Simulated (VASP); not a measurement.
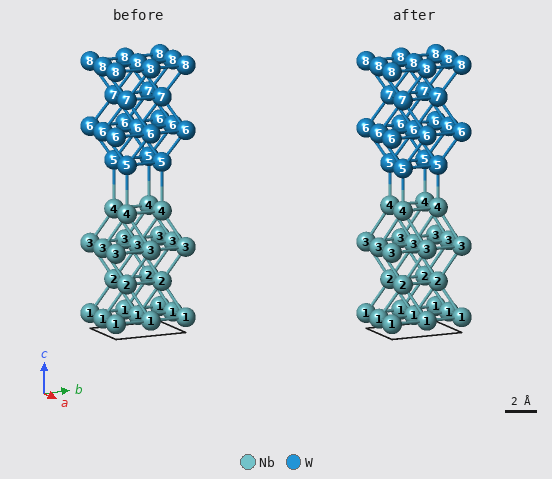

The structure of an interface cell of composition NbW before (left) and after (right) a relaxation, at one scale.

A ball-and-stick model of the 2 × 2 repeat of the cell, outlined in the plane, without the vacuum, seen slightly off an axis.

The run lets the atoms move in a fixed cell. 1 atoms are held fixed.

These are results of VASP, Kohn-Sham DFT of a periodic cell, PBE with D3(BJ), VASP PAW PBE potentials, recommended, not measurements.

Input file:
```
PREC = Accurate
ENCUT = 520
EDIFF = 1E-7
ISMEAR = 1
SIGMA = 0.1
LREAL = False
LASPH = True
NELM = 120
ALGO = Fast
ISIF = 2
LWAVE = False
LCHARG = False
LDIPOL = True
IDIPOL = 3
DIPOL = 0.5 0.5 0.504
GGA = PE
IVDW = 12
IBRION = 2
NSW = 90
EDIFFG = -0.02
KPAR = 2
```

Launched with:
```bash
cat potpaw_PBE.64/Nb_sv/POTCAR potpaw_PBE.64/W_sv/POTCAR > POTCAR
mpirun -np 2 vasp_std > vasp.out
```

**Summarise the run.**

The run was cut off at its time limit before the relaxation converged, so the last structure is only a point on the way. Over 6 geometry steps the energy falls by 0.354 eV per cell of the calculation. The largest force component goes from 1.2 to 0.56 eV/Å. The largest move is that of Nb4, 0.21 Å along the normal (+c). By element the largest moves are Nb 0.21 Å, W 0.21 Å. The cell stays as it was. Among the contacts that change: Nb4–W5 3.200 → 2.782 Å, Nb3–Nb4 2.827 → 2.948 Å, Nb3–Nb4 (another image) 3.265 → 3.370 Å, W5–W6 2.690 → 2.767 Å.

Cost: the PBE+D3(BJ) relaxation behind this (8 atoms in its input) was stopped at its time limit after 2.6 h of wall time on 2 MPI ranks of Intel Xeon Platinum 8488C (Sapphire Rapids). The host was shared with other jobs.
